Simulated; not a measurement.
Single-point calculation, with input and output: SnHBr$_{2}$

System: SnHBr$_{2}$, multiplicity 2, SMILES [Br][SnH][Br].
Method: UKS wB97/def2-SVP.

The geometry comes from this level: PBE0-D4/def2-TZVP.

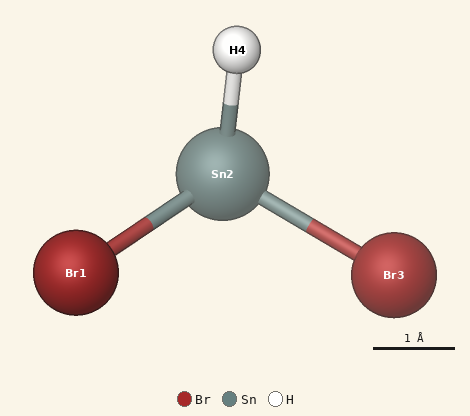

Fig. 1: The structure as given in the input (ball-and-stick view, seen at a tilt; atoms are numbered from 1 in the order of the input). Sticks mark near contacts. Bond lengths as drawn: Br–Sn 2.49 Å and H–Sn 1.74 Å.

## What the run reported

- outcome: refused by the program
- hardware: 4 threads of Arm Neoverse V1, 23 GiB of memory available, shared host

## What went wrong

The input was spoiled on purpose: key. The program refused the input: “invalid value for `basis.gaussian`: such a run doesn't read scf.max_iter; remove what it names”

## Input
```yaml
crystal:
  periodic: [false, false, false]
  atoms:
    - {symbol: Br, position_ang: [-2.221822, 0.108350, -0.219264]}
    - {symbol: Sn, position_ang: [0.231155, -0.032138, -0.619278]}
    - {symbol: Br, position_ang: [1.155964, -1.656484, 1.024824]}
    - {symbol: H, position_ang: [0.890103, 1.519972, -0.206582]}
basis:
  gaussian: {orbitals: def2-SVP}
magnetization: {spin_polarized: true, initial_magnetization: 1}
hamiltonian: {xc: {name: wB97}}
accuracy: high
scf: {max_iter: 3}
```

Launched with:
```bash
dft run in.yaml --threads 4 --pin off --events-out ev --progress --plain --max-ram 10444MiB
```

## What the program printed
```
Error: invalid value for `basis.gaussian`: such a run doesn't read scf.max_iter; remove what it names
```

The run behind this (4 atoms in its input) lasted 0.05 s of wall time on 4 threads of Arm Neoverse V1. The machine was shared, so the time is rough. The program was a development build.
